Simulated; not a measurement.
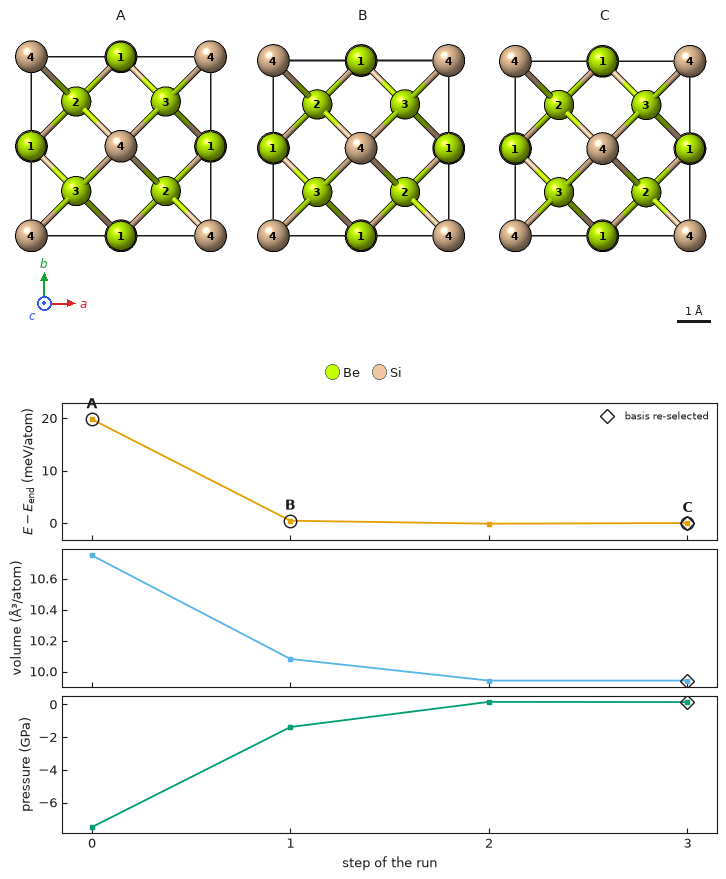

Frames of a relaxation of crystalline Be3Si (built on the BiF3 (D0_3)_225 type) (coarse preliminary run), marked on the history of the run. A ball-and-stick model of the conventional cell (4 times the calculation's cell), seen along the c axis. Lengths and directions refer to the drawn axes.

Case: BiF3 (D0_3) type (Fm-3m, No. 225).

These are results of DFT PBE, scalar-relativistic, plane waves, PAW, not measurements.

Input file:
```yaml
crystal:
  lattice:
    - [0.0, 2.7806407208, 2.7806407208]
    - [2.7806407208, 0.0, 2.7806407208]
    - [2.7806407208, 2.7806407208, 0.0]
  atoms:
    - { symbol: Be, position: [0.5, 0.5, 0.5] }
    - { symbol: Be, position: [0.25, 0.25, 0.25] }
    - { symbol: Be, position: [0.75, 0.75, 0.75] }
    - { symbol: Si, position: [0.0, 0.0, 0.0] }
basis:
  ecutwfc: 420
kpoints:
  mp_grid: { grid: [6, 6, 6] }
hamiltonian:
  xc: pbe
scf:
  occupations: { method: gaussian, width: 0.1 }
  lower_state_search: "off"
output:
  forces: true
  stress: true
  eigenvalues: true
relax:
  adjacent_minimum: "off"
  f_tol: 0.04
  max_steps: 70
  cell: { stress_tol: 0.4 }
```

Run as
```bash
dft run input.yaml --threads 1 --pin off --max-ram 2560MiB --backend cpu --events-out ev --progress --plain --runs-dir out
```

> What happens along the run?

Over 2 accepted moves (3 points after the start) the energy falls by 19.8 meV per atom. All forces vanish by symmetry, so only the cell relaxes. The pressure goes from −7.50 to 0.14 GPa. At 1 point the geometry stayed and the basis and grid were re-selected for the new cell (energy shift of 0.1 meV per atom at most each time). No atom moves by more than 0.005 Å relative to the cell. The volume changes by −7.5 %, with a = b = c 5.561 → 5.418 Å (−2.6 %). Among the contacts that change: Be2–Si4 2.408 → 2.346 Å. The space group stays Fm-3m (No. 225). Cost: 3 s on 1 thread of Arm Neoverse V1, with other jobs on the host, peak memory 0.28 GiB. From step 0 to 1: volume −6.2 %, energy −19.3 meV per atom. From step 1 to 3: volume −1.4 %, energy −0.4 meV per atom.

```tsv
step	E − E(0), meV/atom	pressure, GPa	volume, Å³/atom	note
0	0.00	-7.50	10.750	
1	-19.34	-1.38	10.081	
2	-19.91	0.16	9.941	
3	-19.79	0.14	9.941	same geometry, new basis
```
